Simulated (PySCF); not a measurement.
**B2H8NO3Si2 (doublet): density, localisation and related maps**

The calculation's input:

```
{"job": {"kind": "epr"}, "charge": 0, "multiplicity": 2}
Si     0.599792    -0.559100    -1.183287
O      1.248989    -0.902076     0.295371
B      0.691023    -0.748490     1.542007
O      1.531069    -0.427768     2.561035
O     -0.654531    -0.952330     1.645021
N      1.422993    -1.570979    -2.259146
B     -0.712305     0.747589    -1.554081
Si    -1.466036     1.850714    -0.075600
H      1.112896    -0.345601     3.421199
H     -1.064016    -0.709918     2.478737
H      2.133974    -2.231104    -1.967119
H      1.267528    -1.544862    -3.259044
H     -1.062643     0.850496    -2.707876
H     -2.723550     1.273242     0.514526
H     -0.519492     2.015922     1.084518
H     -1.817282     3.242922    -0.514040
```

Command:

```sh
OMP_NUM_THREADS=1 python cluster_run.py task.json out
```

Geometry: PBE0-D3(BJ)/def2-SVP.

All numbers below come from UKS B3LYP, IGLO-III on B N O Si, pcH-1 on H, non-relativistic, mean-field spin-orbit, GIAO (PySCF 2.14.0, density-fitted response routines).

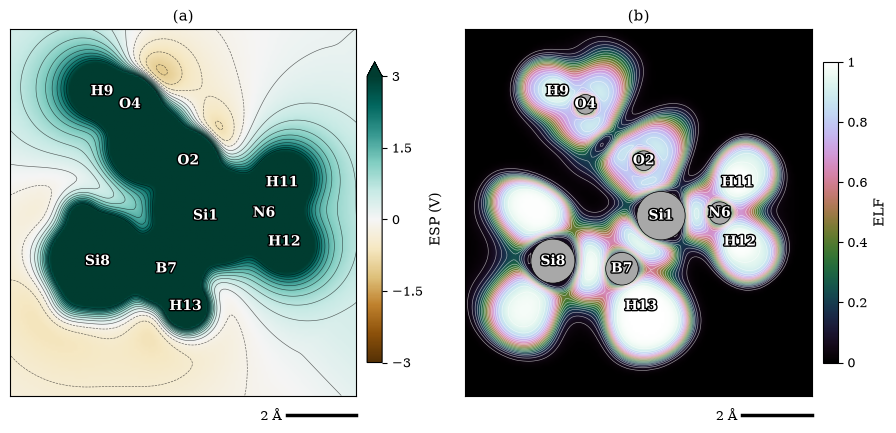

Figure 1. (a) electrostatic potential; (b) electron localisation function on the plane of atoms O2, Si1 and B7. Grey discs cover the atomic cores in the ELF map.

**Read the bonding off the picture.**

- The section cuts through Si, O, N, B and H sites.
- Si–O (1.65 Å): the ELF peaks at about 0.85 between the atoms, as expected for a shared but strongly polarised pair.
- Si–N (1.69 Å): the ELF peaks at about 0.90 between the atoms: a polar covalent bond.
- Si–B (1.89 Å): the ELF peaks at about 0.95 between the atoms (a covalent bond).
- O–H (0.96 Å): the ELF climbs to about 1 towards the hydrogen, as it does in any bond to H; an ordinary covalent bond to hydrogen.
- Si–B (1.99 Å): the ELF peaks at about 1 between the atoms: localised, covalent bonding.
- The ELF also peaks beside O2 and O4, away from the bonds: non-bonding electrons, paired or unpaired.
- In this plane, outside the dense part of the molecule, the potential is most negative (−1.0 V) near O4.

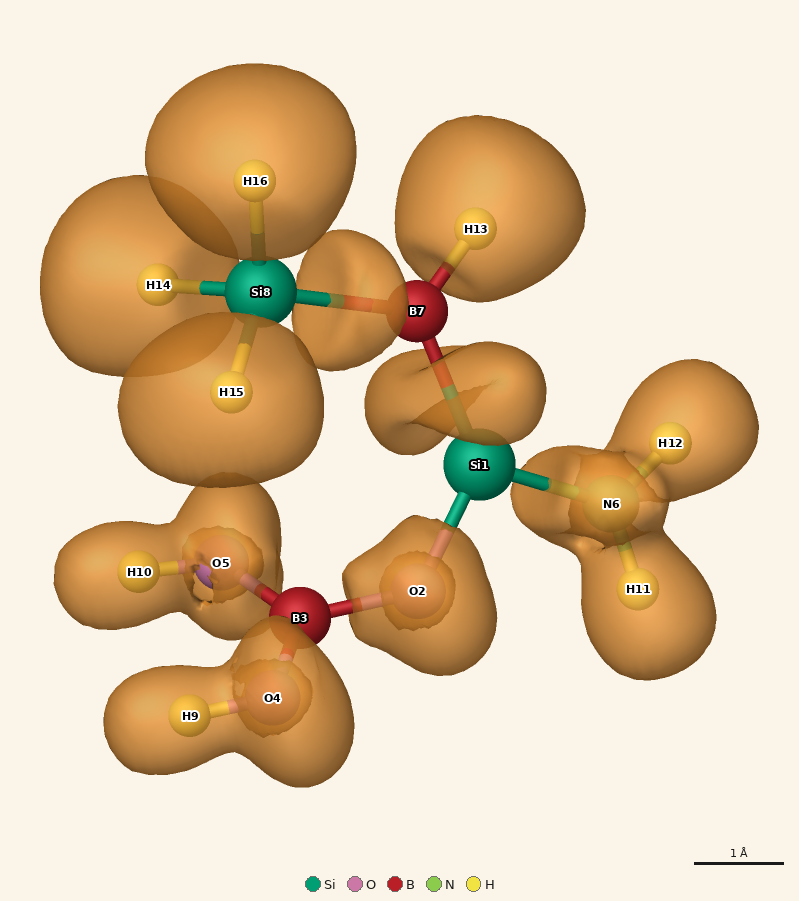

Figure 2. Isosurface of the ELF at 0.75 (orange), seen at a tilt. Core shells and regions of very low density are left out.

**Describe the localisation domains.**

The ELF exceeds this value in two regions between bonded B–Si atoms (shared pairs), four regions around hydrogen nuclei, one region on O in which the atom's valence shell and bonds are merged, one joined region spread over several atoms (H, N), in which their bonds and any lone pairs are merged and two joined regions spread over several atoms (H, O), in which their bonds and any lone pairs are merged. Along the contacts the grid gives the following. B–O (1.36 Å): the ELF peaks at about 0.90 between the atoms: a polar covalent bond.

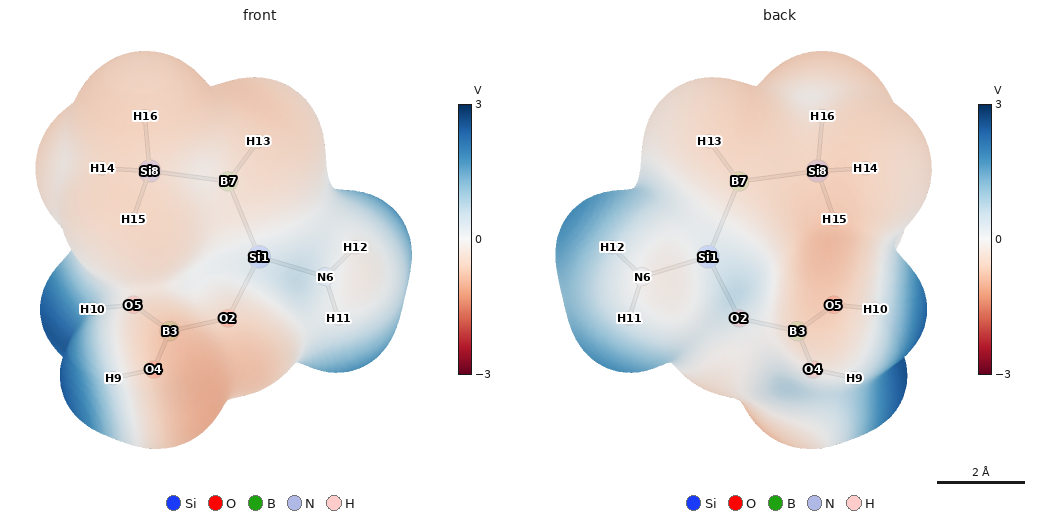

Figure 3. The electrostatic potential painted on the density surface at 0.001 e/bohr³, seen from the front and from behind; red is negative and blue positive.

**Which sites attract a positive test charge, and which a negative one?**

A positive charge is drawn to the negative regions and a negative charge to the positive ones. The most negative region (about −1.1 V) lies over O4, the most positive (about +2.5 V) over H9 and H10. O4 is a likely acceptor of a hydrogen bond.

Time and hardware: the PySCF run behind this (16 atoms in its input) needed 2.7 min on one thread of AMD EPYC 7R43, with a peak memory of 1.6 GiB. The host was shared with other jobs, which can slow a run.
